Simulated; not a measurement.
# Calculations on CH3BrI

Part 1: Relaxation

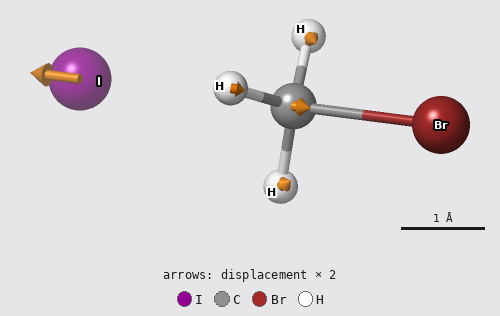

This is a relaxation of CH$_{3}$BrI (charge −1) (started from a transition state, displaced along its imaginary mode). The starting structure is drawn; orange arrows show the displacements, magnified 2 times. The two geometries are superimposed by the best rigid fit.

A ball-and-stick model, seen at a tilt.

Theory: RKS PBE0-D4/def2-TZVPD.

Input
```yaml
crystal:
  periodic: [false, false, false]
  atoms:
    - {symbol: I, position_ang: [0.576257, -2.039866, 1.713240]}
    - {symbol: C, position_ang: [-0.063278, 0.223909, -0.188015]}
    - {symbol: Br, position_ang: [-0.504992, 1.787658, -1.501395]}
    - {symbol: H, position_ang: [-0.895250, 0.229752, 0.554558]}
    - {symbol: H, position_ang: [0.928077, 0.488203, 0.249048]}
    - {symbol: H, position_ang: [-0.040913, -0.689556, -0.827335]}
basis:
  gaussian: {orbitals: def2-TZVPD}
total_charge: -1
hamiltonian: {xc: pbe0, dispersion: d4}
relax: {f_tol: 0.005, max_steps: 200}
```

Run as
```bash
dft run in.yaml --threads 4 --pin off --events-out ev --progress --plain --max-ram 9574MiB
```

**Which element moves most?**

Iodine: up to 0.35 Å, against 0.12 Å for carbon.

**Describe the change and its energy.**

Over 5 accepted moves (7 points after the start) the energy falls by 19.1 kJ/mol. The largest force component goes from 1 to 0.0027 eV/Å. The line search rejected the trial steps at points 2, 6 of the run, counted from 0. The atom that moves furthest after the best rigid fit is I1 (0.35 Å). By element the largest moves are I 0.35 Å, C 0.12 Å, H 0.09 Å. Br stays in place. Among the contacts that change: I1–C2 3.025 → 3.499 Å, C2–Br3 2.089 → 1.972 Å, C2–H4 1.115 → 1.083 Å. Bond angles that change, for instance: Br3–C2–H4 104.9° → 107.8°, H4–C2–H5 113.6° → 111.1°. Cost: 15 s on 4 threads of Oxide Virtual Turin-like, with other jobs on the host.

Limits of the set-up: the start holds two separate molecules, 2.9 Å apart at their closest, whose relative position is a soft coordinate.

Part 2: Relaxation

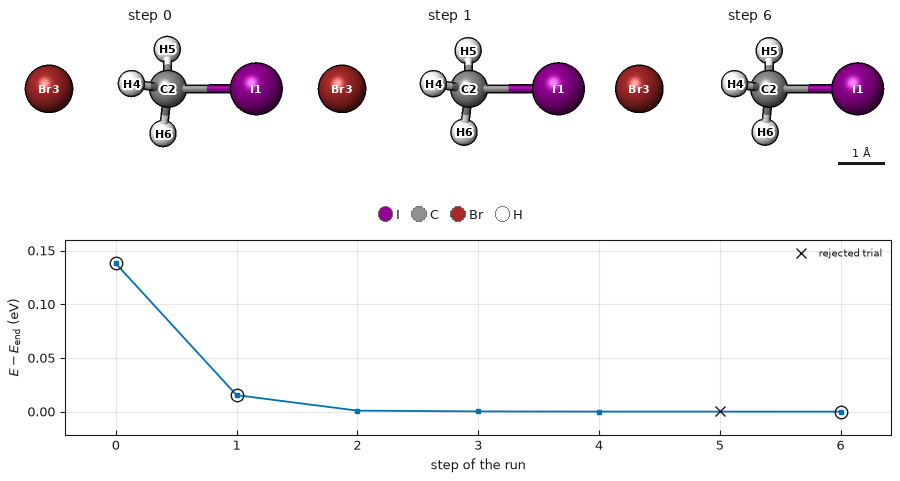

Frames of a relaxation of CH$_{3}$BrI (charge −1) (started from a transition state, displaced along its imaginary mode), marked on the history of the run. A ball-and-stick model, seen at a tilt.

The calculation used RKS PBE0-D4/def2-TZVPD.

The input:
```yaml
crystal:
  periodic: [false, false, false]
  atoms:
    - {symbol: I, position_ang: [0.523586, -1.853537, 1.556780]}
    - {symbol: C, position_ang: [0.063603, -0.225159, 0.189131]}
    - {symbol: Br, position_ang: [-0.556891, 1.971308, -1.655617]}
    - {symbol: H, position_ang: [-0.894205, 0.254003, 0.527080]}
    - {symbol: H, position_ang: [0.911798, 0.510033, 0.224445]}
    - {symbol: H, position_ang: [-0.047991, -0.656548, -0.841719]}
basis:
  gaussian: {orbitals: def2-TZVPD}
total_charge: -1
hamiltonian: {xc: pbe0, dispersion: d4}
relax: {f_tol: 0.005, max_steps: 200}
```

Command:
```bash
dft run in.yaml --threads 4 --pin off --events-out ev --progress --plain --max-ram 9574MiB
```

Q: What happens along the run?

A: Br3 moves most after the best rigid fit: 0.24 Å. Largest moves by element: Br 0.24 Å, H 0.07 Å, I 0.03 Å, C 0.03 Å. Near-neighbour distances that change, for instance: C2–Br3 2.935 → 3.201 Å, C2–H4 1.123 → 1.082 Å, I1–C2 2.176 → 2.181 Å. Over 5 accepted moves (6 points after the start) the energy falls by 0.138 eV. Largest force component: 1.2 eV/Å at the start, 0.0016 eV/Å at the end. The line search rejected the trial step at point 5 of the run, counted from 0. From step 0 to 1: Br3 moves most (0.17 Å), energy −0.123 eV. From step 1 to 6: Br3 moves most (0.07 Å), energy −0.015 eV.

```csv
step,"E − E(0), eV","largest force component, eV/Å",note
0,0.0000,1.2441,
1,-0.1227,0.3338,
2,-0.1371,0.0540,
3,-0.1378,0.0263,
4,-0.1380,0.0166,
5,-0.1377,0.0656,rejected
6,-0.1380,0.0016,
```

Limits of the set-up: the start holds two separate molecules, 2.8 Å apart at their closest, whose relative position is a soft coordinate.

Part 3: Reaction

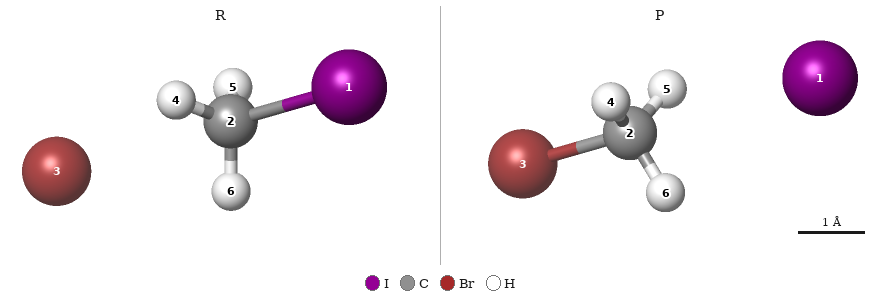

Reactant (R) and product (P) of one elementary step of CH3BrI (charge −1). The picture is a ball-and-stick view, seen at a tilt.

Stationary points at PBE0-D4/def2-TZVPD, single-point energies with CCSD(T)/CBS (def2-TZVPPD where no basis is named). The energies are electronic, without zero-point or thermal terms, and both ends are the minima reached downhill from the saddle, with any fragments still in contact. CCSD(T)/CBS stands for a frozen-core estimate: MP2 correlation extrapolated from def2-TZVPPD and def2-QZVPPD, CCSD(T) minus MP2 from the smaller set. Elements past krypton carry the basis set's effective core potentials.

R:
```xyz
6

I     0.5308   -1.8789    1.5781
C     0.0695   -0.2462    0.2068
Br   -0.6073    2.1498   -1.8056
H    -0.8544    0.2032    0.5468
H     0.8957    0.4513    0.2536
H    -0.0344   -0.6791   -0.7796
```

P:
```xyz
6

I     0.6511   -2.3046    1.9356
C    -0.0887    0.3141   -0.2637
Br   -0.5056    1.7899   -1.5033
H    -0.8733    0.2778    0.4823
H     0.8721    0.5252    0.1898
H    -0.0555   -0.6023   -0.8405
```

Question: What is the transition state like, and how high is the barrier?

Answer: Counted by bonded pieces, R holds Br + CH₃I and P holds CH₃Br + I. From R over the saddle to P, a bond forms: C2–Br3 (3.20 → 2.51 → 1.97 Å). A bond breaks: I1–C2 (2.18 → 2.60 → 3.50 Å). The saddle has one imaginary mode, 335i cm⁻¹. With CCSD(T)/CBS the barrier is 8.2 kcal/mol from R and 12.3 kcal/mol from P, and P lies 4.1 kcal/mol below R.

Saddle geometry:

```xyz
6

I     0.5499   -1.9467    1.6350
C     0.0002   -0.0006    0.0006
Br   -0.5309    1.8795   -1.5785
H    -0.8947    0.2419    0.5408
H     0.9199    0.4991    0.2367
H    -0.0445   -0.6731   -0.8345
```

The saddle point in the same view, with dashed sticks for the bonds that form or break:

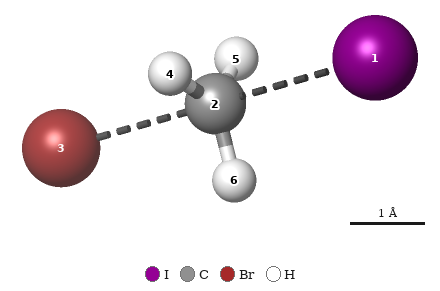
